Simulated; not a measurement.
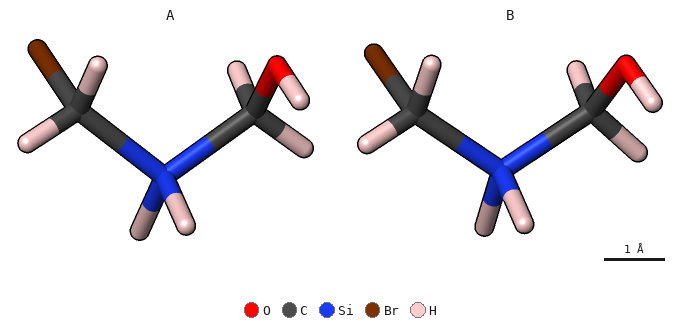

Two geometries of C$_{2}$H$_{7}$BrOSi, drawn at one scale. One is the start of a relaxation, the other its converged end. Style: stick. Shown face on.

Computed with RKS B3LYP/def2-SVP. Settings: no spin polarisation; force threshold 0.015 eV/Å; at most 40 steps.

> Which geometry has the lower energy?

Structure A is the relaxed one. The run was meant to prepare an end point of a later path (torsion) calculation, from a guessed geometry; whether the relaxed structure still is that end point isn't judged here. The largest move after the best rigid fit is that of an H atom, 0.24 Å. By element the largest moves are H 0.24 Å, O 0.16 Å, Si 0.11 Å, Br 0.10 Å, C 0.08 Å. Near-neighbour distances that change, for instance: C–H 1.017 → 1.098 Å, C–Si 1.822 → 1.897 Å, C–O 1.481 → 1.427 Å, Br–C 2.021 → 1.974 Å. Bond angles that change, for instance: O–C–Si 116.0° → 110.2°, C–Si–C 114.8° → 109.2°, H–Si–H 104.5° → 109.2°. After 5 geometry steps the energy has fallen by 8.96 kcal/mol. Largest force component: 3.1 eV/Å at the start, 0.011 eV/Å at the end.

Cost: the B3LYP/def2-SVP relaxation behind this (12 atoms in its input) took 22 s of wall time on 2 threads of Intel Xeon Platinum 8375C (Ice Lake), with a peak memory of 0.35 GiB. The host was shared with other jobs. The program was a development build.
